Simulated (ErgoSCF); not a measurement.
# [CF3]− (SMILES F[C-](F)F): a chain of runs

We compute the energy (PBE0/cc-pVDZ), then the energy (PBE0/cc-pVDZ), then a single-point energy (PBE0/cc-pVDZ) of [CF3]−. 

Program for the calculation: ErgoSCF 3.8.

6 further runs of the same task are left out: 6 set aside as unsound or not needed. Runs told in other sessions of the task aren't counted.

## Step 1: Starting point

[CF3]−: 4 atoms, total charge -1, spin state singlet. SMILES: `F[C-](F)F`. Geometry: relaxed at PBE0-D4/def2-TZVPD.

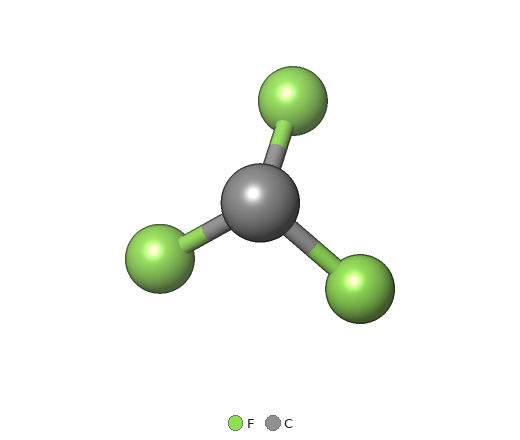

The structure, seen from a chosen angle (fluorine green, carbon grey).

## Step 2: A single-point energy at PBE0/cc-pVDZ (run 1)

geom.xyz reads:

```xyz
4
CF3
F     -1.222100     0.038800     0.331900
C     -0.066700    -0.100500    -0.481500
F      0.670200    -1.034400     0.293700
F      0.618700     1.096100    -0.144200
```

ergo.in reads:

```
set_nthreads(1)
molecule "geom.xyz"
scf.max_number_of_iterations = 70
scf.convergence_threshold = 1e-06
basis = "cc-pVDZ"
scf.use_diagonalization = 1
tmpdir = "."
charge = -1
scf.output_mulliken_pop = 1
XC.type = "GC2"
run "PBE0"
```

The basis set cc-pVDZ is read from a file made from the Basis Set Exchange's data (not shown).

On the command line:

```console
$ ergo ergo.in
```

The log of the run:

```text
[...]
INDF Weighted mixed functional:
[...]
INSC Energy   1 =       -161.68133357038
[...]
INDE E_LUMO =          0.41860695338
[...]
INSC Energy  15 =       -337.28175871905  ( diff     -0.000000000010118 )
[...]
RESC CONVERGED after  15 iterations.
RESC FINAL ENERGY:       -337.28175871905
[...]
INSC SCF: dipole_moment_x [atomic units] =       0.06424550
INSC SCF: dipole_moment_y [atomic units] =       0.09709179
INSC SCF: dipole_moment_z [atomic units] =       0.46267613
[...]
```

It took 18 s on 1 thread of Arm Neoverse V1, shared host; peak memory 0.26 GiB.

## Step 3: The energy at PBE0/cc-pVDZ (run 2)

geom.xyz is that of step 2.

ergo.in: that of step 2 with these lines changed.

```diff
@@ -9,3 +9,3 @@
 scf.output_mulliken_pop = 1
-XC.type = "GC2"
+XC.type = "LMG"
 run "PBE0"
```

The basis set cc-pVDZ is read from a file made from the Basis Set Exchange's data (not shown).

On the command line:

```console
$ ergo ergo.in
```

The log of the run:

```text
[...]
INDF Weighted mixed functional:
[...]
INSC Energy   1 =       -161.68108464502
[...]
INDE E_LUMO =          0.41861436713
[...]
INSC Energy  15 =       -337.28168516519  ( diff     -0.000000000009209 )
[...]
RESC CONVERGED after  15 iterations.
RESC FINAL ENERGY:       -337.28168516519
[...]
INSC SCF: dipole_moment_x [atomic units] =       0.06425854
INSC SCF: dipole_moment_y [atomic units] =       0.09711276
INSC SCF: dipole_moment_z [atomic units] =       0.46278032
[...]
```

Wall time 18 s (1 thread of Arm Neoverse V1, shared host); peak memory 0.26 GiB.

## Step 4: A single-point energy at PBE0/cc-pVDZ (run 3)

geom.xyz is that of step 3.

ergo.in: that of step 3 with these lines changed.

```diff
@@ -9,3 +9,3 @@
 scf.output_mulliken_pop = 1
-XC.type = "LMG"
+XC.type = "Turbo"
 run "PBE0"
```

The basis set cc-pVDZ is read from a file made from the Basis Set Exchange's data (not shown).

On the command line:

```console
$ ergo ergo.in
```

The log of the run:

```text
[...]
INDF Weighted mixed functional:
[...]
INSC Energy   1 =       -161.68093034092
[...]
INDE E_LUMO =          0.41858670707
[...]
INSC Energy  15 =       -337.28183267218  ( diff     -0.000000000009322 )
[...]
RESC CONVERGED after  15 iterations.
RESC FINAL ENERGY:       -337.28183267218
[...]
INSC SCF: dipole_moment_x [atomic units] =       0.06426563
INSC SCF: dipole_moment_y [atomic units] =       0.09711983
INSC SCF: dipole_moment_z [atomic units] =       0.46281208
[...]
```

Run time: 18 s. Hardware: 1 thread of Arm Neoverse V1, shared host; peak memory 0.26 GiB.

## Step 5: Outcome

```
                         quantity          value
run 1, PBE0/cc-pVDZ: total energy  -337.28176 Eh
run 2, PBE0/cc-pVDZ: total energy  -337.28169 Eh
run 3, PBE0/cc-pVDZ: total energy  -337.28183 Eh
```

Mulliken charges (run 1, PBE0/cc-pVDZ) run from -0.35 on F3 to +0.04 on C2.
